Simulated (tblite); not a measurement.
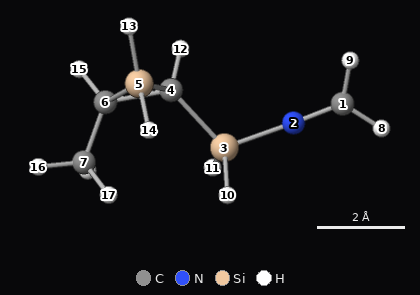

*The starting structure (ball-and-stick view, seen at a tilt; atoms are numbered from 1 in the order of the input).*

Saddle-point search of C₄H₁₁NSi₂

The run: saddle-point search of C₄H₁₁NSi₂. Method and program: GFN2-xTB saddle search (eigenvector following) and harmonic vibrations, gas phase (tblite 0.8.0).

The run did not end well.

**Input file**
```
{"job": {"xc": "GFN2-xTB", "basis": "xTB", "kind": "saddle"}, "charge": 0, "multiplicity": 1}
C      3.684644    -0.479222    -0.047336
N      2.495322    -0.805678    -0.094049
Si     0.818820    -0.981707     0.081785
C     -0.145591     0.521597    -0.537696
Si    -0.878047     1.872062     0.568281
C     -1.688667     0.565371    -0.520137
C     -2.437766    -0.614806     0.048999
H      4.463133    -1.183815     0.262060
H      4.045855     0.511293    -0.352455
H      0.651206    -1.171507     1.527334
H      0.495044    -2.185598    -0.690389
H      0.265244     0.893291    -1.474495
H     -0.862741     3.251948     0.110836
H     -0.891280     1.671128     2.007117
H     -2.122960     0.888341    -1.463217
H     -3.493443    -0.375181     0.174110
H     -2.034036    -0.902197     1.016331
H     -2.364738    -1.475320    -0.617079
```

The first line tells a small driver script what to run in tblite; the rest is the geometry in Å.

Run on 1 CPU thread, shared host.

Run as:
```bash
OMP_NUM_THREADS=1 python <driver script> task.json out
```

**Log**
```
step      E/eV     max force
  0    -556.91394   0.3703
  1    -556.94666   0.3249
  2    -556.97747   0.5367
  3    -556.96063   0.2891
  4    -556.97874   0.2344
  5    -557.00610   0.2330
  6    -557.04002   0.2583
  7    -557.06452   0.4047
  8    -557.08739   0.3626
  9    -557.10223   0.6654
 10    -557.09221   0.4013
 11    -557.09834   0.1944
 12    -557.10448   0.1172
 13    -557.11264   0.1468
 14    -557.11827   0.1173
 15    -557.12455   0.2832
 16    -557.12093   0.0421
 17    -557.12257   0.0604
 18    -557.12344   0.0635
 19    -557.12310   0.0877
 20    -557.12456   0.1691
 21    -557.12399   0.0606
 22    -557.12564   0.0464
 23    -557.12623   0.0585
 24    -557.12611   0.0622
 25    -557.12490   0.0581
 26    -557.12264   0.0597
 27    -557.11734   0.0765
 28    -557.11448   0.0809
 29    -557.11207   0.0911
 30    -557.11103   0.0826
 31    -557.10547   0.0583
 32    -557.09751   0.1325
 33    -557.10717   0.0525
 34    -557.10968   0.0515
 35    -557.11139   0.1434
 36    -557.11028   0.0516
 37    -557.11078   0.0521
 38    -557.11078   0.0540
 39    -557.11049   0.0582
 40    -557.10978   0.0525
 41    -557.11128   0.0669
 42    -557.11183   0.0698
 43    -557.11225   0.0543
 44    -557.11312   0.1332
 45    -557.10951   0.1478
 46    -557.11209   0.0539
 47    -557.11169   0.0536
 48    -557.11067   0.0536
 49    -557.10933   0.0543
 50    -557.10768   0.0543
 51    -557.10712   0.0553
 52    -557.10639   0.0553
 53    -557.10566   0.0553
 54    -557.10490   0.0561
 55    -557.10418   0.0561
 56    -557.10386   0.0563
 57    -557.10272   0.0563
 58    -557.10134   0.0571
 59    -557.09951   0.0606
 60    -557.09731   0.0814
 61    -557.09716   0.0587
 62    -557.09623   0.0579
 63    -557.09291   0.0837
 64    -557.08709   0.1542
 65    -557.09255   0.0854
 66    -557.09233   0.0598
 67    -557.09167   0.0595
 68    -557.08785   0.0843
 69    -557.08472   0.0628
 70    -557.09373   0.1441
lowest wavenumbers (cm-1): 34.2 94.9 114.6 158.0 167.2 224.7
```

**Trajectory as extended XYZ (Å, eV, eV/Å), 12 frames, from step=0 to step=70**
```
18
Properties=species:S:1:pos:R:3:forces:R:3 step=0 energy=-556.91394
C     3.6846   -0.4792   -0.0473   -0.0360   0.1260  -0.1600
N     2.4953   -0.8057   -0.0940    0.0440  -0.2310   0.2860
Si    0.8188   -0.9817    0.0818   -0.0340   0.0830  -0.1210
C    -0.1456    0.5216   -0.5377    0.0060  -0.0010   0.0030
Si   -0.8780    1.8721    0.5683   -0.0080   0.0020  -0.0030
C    -1.6887    0.5654   -0.5201   -0.0010   0.0050   0.0020
C    -2.4378   -0.6148    0.0490    0.0030  -0.0010   0.0030
H     4.4631   -1.1838    0.2621    0.0080  -0.0210  -0.0320
H     4.0459    0.5113   -0.3525    0.0030   0.0270   0.0310
H     0.6512   -1.1715    1.5273    0.0060  -0.0040  -0.0060
H     0.4950   -2.1856   -0.6904    0.0050   0.0140   0.0030
H     0.2652    0.8933   -1.4745   -0.0050   0.0020  -0.0040
H    -0.8627    3.2519    0.1108   -0.0020   0.0030  -0.0050
H    -0.8913    1.6711    2.0071   -0.0060  -0.0050  -0.0030
H    -2.1230    0.8883   -1.4632    0.0030  -0.0010  -0.0040
H    -3.4934   -0.3752    0.1741    0.0050   0.0100   0.0040
H    -2.0340   -0.9022    1.0163    0.0010  -0.0030   0.0060
H    -2.3647   -1.4753   -0.6171    0.0060  -0.0030   0.0000
18
Properties=species:S:1:pos:R:3:forces:R:3 step=6 energy=-557.04002
C     3.6849   -0.5540   -0.0454   -0.2170  -0.1390   0.0170
N     2.5568   -1.0622    0.0804    0.2170   0.0640   0.0140
Si    0.8467   -0.9163    0.0820    0.1220  -0.0470   0.0060
C    -0.1287    0.5809   -0.5368    0.0220   0.0120   0.0030
Si   -0.9259    1.9057    0.5581    0.0080   0.0030  -0.0030
C    -1.6780    0.5635   -0.5263    0.0190   0.0040   0.0040
C    -2.4066   -0.6230    0.0577    0.0130   0.0020  -0.0010
H     4.5583   -1.1922    0.1333   -0.0640   0.1690  -0.0470
H     3.9142    0.4850   -0.3267   -0.1750  -0.1080   0.0220
H     0.6095   -1.1268    1.5151   -0.0210  -0.0040  -0.0070
H     0.5238   -2.0881   -0.7410   -0.0230   0.0120   0.0020
H     0.2609    0.9617   -1.4793    0.0150   0.0080   0.0050
H    -0.9628    3.2834    0.0948    0.0130   0.0020  -0.0030
H    -0.9436    1.6993    1.9955    0.0060   0.0080   0.0010
H    -2.1173    0.8606   -1.4756    0.0180   0.0040  -0.0010
H    -3.4600   -0.3833    0.2054    0.0180  -0.0010  -0.0100
H    -1.9844   -0.9100    1.0171    0.0070   0.0060  -0.0060
H    -2.3478   -1.4844   -0.6084    0.0210   0.0070   0.0020
18
Properties=species:S:1:pos:R:3:forces:R:3 step=12 energy=-557.10448
C     3.5700   -0.5036   -0.0343   -0.0750  -0.0190   0.0020
N     2.5298   -1.1605    0.1447    0.1060   0.0480  -0.0140
Si    0.8182   -0.9917    0.0868    0.0010  -0.0160   0.0100
C    -0.0803    0.5530   -0.5320    0.0060  -0.0100   0.0090
Si   -0.8514    1.9007    0.5552    0.0120  -0.0080   0.0030
C    -1.6289    0.5690   -0.5231    0.0090   0.0020  -0.0010
C    -2.3664   -0.6117    0.0604   -0.0140  -0.0130   0.0060
H     4.5350   -0.9860    0.1311   -0.0420   0.0550  -0.0220
H     3.6164    0.5452   -0.3524   -0.0480  -0.0270   0.0030
H     0.5137   -1.2300    1.5017   -0.0040  -0.0180   0.0070
H     0.4920   -2.1287   -0.7805   -0.0050  -0.0170   0.0090
H     0.3256    0.9226   -1.4723    0.0130  -0.0130   0.0110
H    -0.8754    3.2716    0.0693    0.0290  -0.0050   0.0030
H    -0.8617    1.7202    1.9958    0.0010  -0.0030  -0.0020
H    -2.0656    0.8727   -1.4716    0.0150   0.0030  -0.0020
H    -3.4150   -0.3623    0.2266    0.0270  -0.0040  -0.0230
H    -1.9320   -0.9131    1.0104   -0.0340   0.0180  -0.0270
H    -2.3240   -1.4673   -0.6158    0.0020   0.0260   0.0270
18
Properties=species:S:1:pos:R:3:forces:R:3 step=19 energy=-557.12310
C     3.4644   -0.3294    0.0459   -0.0670  -0.0340  -0.0040
N     2.5289   -1.1411    0.1661    0.0660   0.0500  -0.0130
Si    0.8072   -1.1133    0.0501    0.0020  -0.0100   0.0040
C    -0.0721    0.4243   -0.6065   -0.0020   0.0020   0.0140
Si   -0.6761    1.8240    0.5193    0.0020  -0.0100  -0.0030
C    -1.6105    0.5579   -0.5150    0.0100  -0.0010  -0.0010
C    -2.4256   -0.5704    0.0699   -0.0190  -0.0260   0.0090
H     4.4844   -0.6632    0.2343   -0.0150   0.0200  -0.0220
H     3.3586    0.7233   -0.2416   -0.0350  -0.0100  -0.0010
H     0.4620   -1.3570    1.4549   -0.0060  -0.0260   0.0030
H     0.5581   -2.2752   -0.8066   -0.0020  -0.0060  -0.0060
H     0.3140    0.7409   -1.5736    0.0140  -0.0030   0.0190
H    -0.6378    3.1951    0.0353    0.0200  -0.0030   0.0020
H    -0.5817    1.6384    1.9559   -0.0200   0.0020   0.0020
H    -2.0623    0.9238   -1.4345    0.0180  -0.0040  -0.0050
H    -3.3992   -0.2066    0.4044    0.0500  -0.0260  -0.0450
H    -1.9175   -1.0215    0.9188   -0.0510   0.0440  -0.0210
H    -2.5947   -1.3500   -0.6771    0.0360   0.0420   0.0680
18
Properties=species:S:1:pos:R:3:forces:R:3 step=25 energy=-557.12490
C     3.4390   -0.2932    0.0286   -0.0450  -0.0060  -0.0080
N     2.5369   -1.1327    0.2015    0.0380   0.0410  -0.0160
Si    0.8138   -1.1467    0.0769   -0.0020  -0.0100   0.0010
C    -0.0562    0.3940   -0.5836    0.0040  -0.0010   0.0050
Si   -0.6592    1.8070    0.5258    0.0050   0.0000   0.0050
C    -1.5930    0.5524   -0.5225    0.0050  -0.0010  -0.0020
C    -2.4412   -0.5531    0.0598   -0.0030  -0.0120   0.0040
H     4.4736   -0.5782    0.2175   -0.0200   0.0220  -0.0220
H     3.2873    0.7402   -0.3081   -0.0220  -0.0370   0.0170
H     0.4555   -1.4105    1.4743   -0.0040  -0.0150   0.0010
H     0.5916   -2.3047   -0.7926   -0.0080  -0.0050  -0.0020
H     0.3521    0.7096   -1.5419    0.0090  -0.0020   0.0100
H    -0.5775    3.1737    0.0346    0.0160  -0.0020   0.0050
H    -0.6177    1.6293    1.9656   -0.0060  -0.0010   0.0020
H    -2.0205    0.9203   -1.4526    0.0100  -0.0020  -0.0010
H    -3.3761   -0.1525    0.4539    0.0100  -0.0150  -0.0430
H    -1.9203   -1.0618    0.8663   -0.0300   0.0400   0.0080
H    -2.6881   -1.2931   -0.7035    0.0440   0.0060   0.0360
18
Properties=species:S:1:pos:R:3:forces:R:3 step=31 energy=-557.10547
C     3.4116   -0.2475    0.1043   -0.0280  -0.0110  -0.0070
N     2.5404   -1.1338    0.1655    0.0100   0.0190  -0.0060
Si    0.8178   -1.1806    0.0256    0.0050  -0.0200   0.0050
C    -0.0615    0.3590   -0.6251    0.0030  -0.0050   0.0050
Si   -0.6149    1.7983    0.4754    0.0040  -0.0040   0.0050
C    -1.5939    0.5398   -0.5270    0.0010   0.0020   0.0030
C    -2.4492   -0.5405    0.0955   -0.0060  -0.0020   0.0010
H     4.4544   -0.5132    0.2755   -0.0230   0.0180  -0.0160
H     3.2230    0.8105   -0.1133   -0.0210  -0.0090  -0.0070
H     0.4481   -1.4786    1.4142    0.0010  -0.0110  -0.0150
H     0.6212   -2.3246   -0.8696    0.0000   0.0090   0.0100
H     0.3261    0.6574   -1.5977    0.0060  -0.0030   0.0110
H    -0.5240    3.1537   -0.0455    0.0160  -0.0040   0.0100
H    -0.5457    1.6500    1.9173   -0.0010  -0.0060   0.0040
H    -2.0376    0.9026   -1.4514    0.0090   0.0010   0.0040
H    -3.2963   -0.1069    0.6286   -0.0020  -0.0060  -0.0560
H    -1.8754   -1.1368    0.7987   -0.0250   0.0430   0.0230
H    -2.8440   -1.2088   -0.6710    0.0510  -0.0110   0.0260
18
Properties=species:S:1:pos:R:3:forces:R:3 step=38 energy=-557.11078
C     3.3699   -0.2219    0.0152   -0.0390  -0.0290  -0.0010
N     2.5431   -1.1371    0.1871    0.0340   0.0410  -0.0090
Si    0.8144   -1.2029    0.1185    0.0020  -0.0070  -0.0030
C    -0.0281    0.3409   -0.5664   -0.0020   0.0000  -0.0010
Si   -0.6097    1.7763    0.5251    0.0020  -0.0030   0.0040
C    -1.5589    0.5435   -0.5368    0.0030   0.0020   0.0020
C    -2.4537   -0.5330    0.0353    0.0060   0.0020  -0.0010
H     4.4315   -0.4306    0.1379   -0.0140   0.0040  -0.0070
H     3.1197    0.8101   -0.2590   -0.0110  -0.0130   0.0010
H     0.4744   -1.4432    1.5251   -0.0010  -0.0090  -0.0110
H     0.5804   -2.3808   -0.7206   -0.0010   0.0050  -0.0030
H     0.4107    0.6415   -1.5162   -0.0010  -0.0010   0.0070
H    -0.4659    3.1359    0.0284    0.0070  -0.0020   0.0070
H    -0.6169    1.6065    1.9664    0.0030  -0.0030  -0.0010
H    -1.9538    0.9225   -1.4766    0.0030   0.0000   0.0070
H    -3.2967   -0.0958    0.5702   -0.0240   0.0020  -0.0400
H    -1.9065   -1.1684    0.7253   -0.0110   0.0360   0.0360
H    -2.8540   -1.1635   -0.7588    0.0440  -0.0240   0.0100
18
Properties=species:S:1:pos:R:3:forces:R:3 step=44 energy=-557.11312
C     3.3778   -0.2868   -0.1539   -0.0830  -0.0700   0.0270
N     2.5524   -1.1436    0.2181    0.0800   0.0970  -0.0440
Si    0.8205   -1.1570    0.2682    0.0120  -0.0050  -0.0080
C     0.0045    0.3853   -0.4506   -0.0120   0.0100  -0.0010
Si   -0.6950    1.7837    0.6221   -0.0010  -0.0170  -0.0080
C    -1.5269    0.5585   -0.5423    0.0050   0.0060   0.0080
C    -2.4373   -0.5506   -0.0662   -0.0120  -0.0040   0.0040
H     4.4425   -0.5051   -0.0901   -0.0170  -0.0040   0.0020
H     3.1232    0.7017   -0.5561   -0.0050  -0.0280   0.0200
H     0.5542   -1.3018    1.7037    0.0000  -0.0100  -0.0170
H     0.4976   -2.3755   -0.4788    0.0000   0.0090  -0.0100
H     0.5129    0.7162   -1.3546   -0.0100   0.0010   0.0060
H    -0.5346    3.1579    0.1735    0.0020  -0.0010   0.0030
H    -0.8221    1.5736    2.0526    0.0080  -0.0010  -0.0070
H    -1.8525    0.9489   -1.5036   -0.0020   0.0020   0.0090
H    -3.3414   -0.1450    0.3899    0.0070  -0.0110  -0.0520
H    -1.9357   -1.1750    0.6684   -0.0210   0.0390   0.0300
H    -2.7402   -1.1854   -0.9001    0.0500  -0.0120   0.0380
18
Properties=species:S:1:pos:R:3:forces:R:3 step=50 energy=-557.10768
C     3.3738   -0.2826   -0.1562   -0.0110  -0.0090   0.0040
N     2.5543   -1.1319    0.2400    0.0070   0.0060  -0.0120
Si    0.8225   -1.1574    0.2757   -0.0010  -0.0030  -0.0080
C     0.0051    0.3808   -0.4501   -0.0020   0.0030  -0.0010
Si   -0.6911    1.7796    0.6231    0.0020  -0.0010   0.0000
C    -1.5254    0.5580   -0.5426    0.0000   0.0020   0.0030
C    -2.4407   -0.5490   -0.0706    0.0030   0.0010   0.0050
H     4.4395   -0.4894   -0.0788   -0.0030  -0.0030   0.0000
H     3.1127    0.6886   -0.5928   -0.0020   0.0010   0.0110
H     0.5472   -1.3018    1.7091   -0.0020  -0.0090  -0.0100
H     0.5132   -2.3790   -0.4712   -0.0040   0.0030  -0.0140
H     0.5145    0.7099   -1.3538   -0.0040   0.0030  -0.0010
H    -0.5283    3.1541    0.1768    0.0020   0.0010   0.0020
H    -0.8184    1.5667    2.0529    0.0060   0.0000   0.0010
H    -1.8478    0.9524   -1.5032   -0.0050   0.0010   0.0040
H    -3.3296   -0.1422    0.4111   -0.0200   0.0010  -0.0380
H    -1.9335   -1.1948    0.6407   -0.0100   0.0330   0.0420
H    -2.7679   -1.1620   -0.9103    0.0430  -0.0300   0.0140
18
Properties=species:S:1:pos:R:3:forces:R:3 step=57 energy=-557.10272
C     3.3914   -0.3378   -0.2295   -0.0190  -0.0090   0.0080
N     2.5617   -1.1250    0.2622    0.0150   0.0140  -0.0210
Si    0.8316   -1.1156    0.3380   -0.0020  -0.0030  -0.0100
C     0.0127    0.4180   -0.3969   -0.0020   0.0020  -0.0030
Si   -0.7508    1.7913    0.6642    0.0030  -0.0010   0.0000
C    -1.5169    0.5662   -0.5436    0.0000   0.0020   0.0030
C    -2.4261   -0.5624   -0.1131    0.0030   0.0010   0.0050
H     4.4532   -0.5668   -0.1606   -0.0030  -0.0010  -0.0010
H     3.1443    0.5979   -0.7452   -0.0010  -0.0020   0.0200
H     0.5888   -1.2247    1.7803   -0.0020  -0.0100  -0.0100
H     0.4874   -2.3493   -0.3736   -0.0060   0.0020  -0.0150
H     0.5468    0.7693   -1.2778   -0.0040   0.0010  -0.0030
H    -0.5995    3.1738    0.2394    0.0030   0.0000   0.0010
H    -0.9297    1.5583    2.0853    0.0090   0.0000   0.0010
H    -1.8124    0.9628   -1.5119   -0.0060   0.0010   0.0040
H    -3.3378   -0.1775    0.3435   -0.0190   0.0020  -0.0400
H    -1.9302   -1.2059    0.6083   -0.0120   0.0330   0.0440
H    -2.7144   -1.1726   -0.9690    0.0440  -0.0310   0.0160
18
Properties=species:S:1:pos:R:3:forces:R:3 step=63 energy=-557.09291
C     3.3959   -0.3961   -0.3154   -0.0040  -0.0370   0.0290
N     2.5699   -1.1262    0.2620   -0.0030  -0.0200   0.0040
Si    0.8457   -1.0724    0.4163    0.0080  -0.0040  -0.0130
C     0.0243    0.4547   -0.3310   -0.0120   0.0070  -0.0050
Si   -0.8168    1.8005    0.7080    0.0030  -0.0140  -0.0060
C    -1.5004    0.5740   -0.5471    0.0050   0.0070   0.0070
C    -2.4072   -0.5751   -0.1673    0.0030   0.0030   0.0040
H     4.4532   -0.6511   -0.2856    0.0080  -0.0180   0.0120
H     3.1505    0.5125   -0.8724   -0.0210   0.0760  -0.0280
H     0.6629   -1.1285    1.8708   -0.0010  -0.0120  -0.0180
H     0.4485   -2.3233   -0.2357   -0.0030   0.0060  -0.0160
H     0.5893    0.8306   -1.1822   -0.0110  -0.0010   0.0000
H    -0.6727    3.1908    0.3069    0.0040  -0.0010   0.0010
H    -1.0612    1.5455    2.1158    0.0130   0.0010  -0.0060
H    -1.7581    0.9734   -1.5250   -0.0060   0.0010   0.0100
H    -3.3395   -0.2113    0.2645   -0.0140   0.0010  -0.0440
H    -1.9266   -1.2236    0.5602   -0.0150   0.0340   0.0460
H    -2.6576   -1.1743   -1.0429    0.0470  -0.0290   0.0230
18
Properties=species:S:1:pos:R:3:forces:R:3 step=70 energy=-557.09373
C     3.3721   -0.4368   -0.3984   -0.0500  -0.0320   0.0360
N     2.5751   -1.1218    0.2703    0.0500   0.0450  -0.0580
Si    0.8579   -1.0453    0.4876    0.0000  -0.0020  -0.0140
C     0.0376    0.4774   -0.2698   -0.0060   0.0060  -0.0060
Si   -0.8603    1.7991    0.7524    0.0020  -0.0030  -0.0030
C    -1.4779    0.5837   -0.5463   -0.0120   0.0030   0.0030
C    -2.3852   -0.5790   -0.2176   -0.0630  -0.0470   0.0180
H     4.4302   -0.6913   -0.3975   -0.0040  -0.0050   0.0050
H     3.0991    0.4305   -1.0123    0.0050  -0.0080   0.0300
H     0.7307   -1.0587    1.9487   -0.0060  -0.0120  -0.0120
H     0.4200   -2.3087   -0.1106   -0.0060   0.0020  -0.0220
H     0.6299    0.8744   -1.0923   -0.0090   0.0010  -0.0030
H    -0.7126    3.1965    0.3789    0.0010   0.0000   0.0010
H    -1.1582    1.5179    2.1447    0.0120   0.0010  -0.0010
H    -1.7004    0.9917   -1.5292   -0.0080   0.0020   0.0050
H    -3.3651   -0.2266    0.1181    0.1080  -0.0520  -0.0800
H    -1.9533   -1.1936    0.5714   -0.0690   0.0730  -0.0260
H    -2.5396   -1.2092   -1.0981    0.0550   0.0280   0.1270
```

**What the run reported**

```csv
quantity,value
outcome,not converged
total energy,−557.0937 eV
point group,C1
wall time,66 s
peak memory,0.19 GiB
```

The run did not converge. At least one of its steps failed, so the values that rest on that step are not results.

Hardware: one thread of Intel Xeon at 2.5 GHz. The machine was shared with other jobs.
